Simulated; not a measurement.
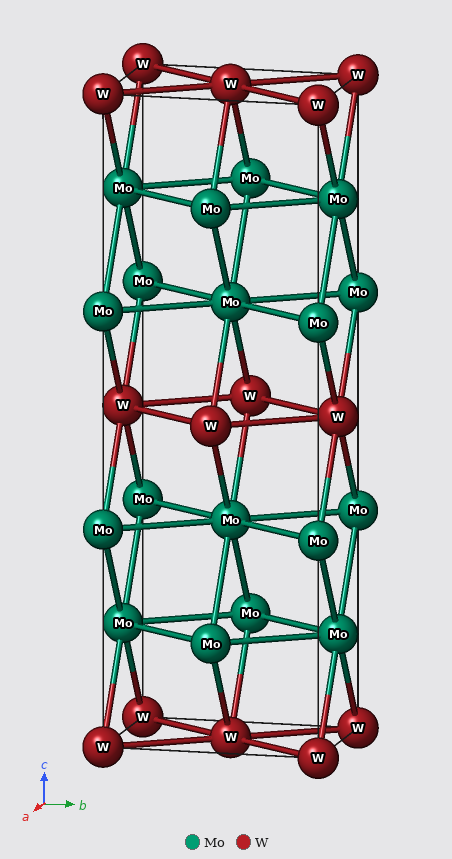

Shown here is a ball-and-stick view of the crystal, taken slightly off an axis. The box is the conventional unit cell; atoms on or close to its faces, edges and corners are drawn wherever they repeat.

Mo₂W, space group Fmmm (No. 69), a = 3.169 Å, b = 4.484 Å, c = 13.434 Å, α = 90.00°, β = 90.00°, γ = 90.00°. The structure comes from a structure type filled with these elements by a generator (whether the compound takes this form wasn't checked). Earlier steps of the study may have refined or changed the cell and positions. It was run through an electronic-structure code as a DFT input.

This one geometry was computed with an electronic-structure code (DFT, plane waves, PAW) at four levels of theory: PBE with spin-orbit coupling, LDA, PBE and r2SCAN.

Which level gives the highest pressure at this volume, and what does that say about its equilibrium volume?

Answer. Highest: PBE with spin-orbit coupling (0.1 GPa) and PBE (0.0 GPa), which points to the largest equilibrium volume. Lowest, with the smallest volume: LDA (-13.0 GPa). Levels within 0.5 GPa of each other can't be told apart.

How does the band gap change with the level of theory?

Answer. All levels give a metal.

Collect the results in a table.

Answer.
| level | cutoff (eV) | k-mesh of the run's cell | gap (eV) | pressure (GPa) |
| --- | --- | --- | --- | --- |
| PBE with spin-orbit coupling | 420 | 18×18×18 | metal | 0.1 |
| LDA | 420 | 18×18×18 | metal | -13.0 |
| PBE | 420 | 18×18×18 | metal | 0.0 |
| r2SCAN | 500 | 18×18×18 | metal | -3.1 |

Gaps are taken on the k-mesh, the band path or extra points of each run.

Wall-clock times with 3 atoms in the input: PBE single point, 1.7 min; LDA single point, 1.7 min; r2SCAN single point, 3.4 min; PBE single point with spin-orbit coupling, 5.4 min. They ran on one thread of Intel Xeon Platinum 8488C (Sapphire Rapids). Launch command: `dft run input.yaml --threads 1 --pin off --max-ram 2560MiB --backend cpu --events-out ev --progress --plain --runs-dir out`. This isn't a like-for-like benchmark. The hosts were shared, so the times are rough. The program was a development build.
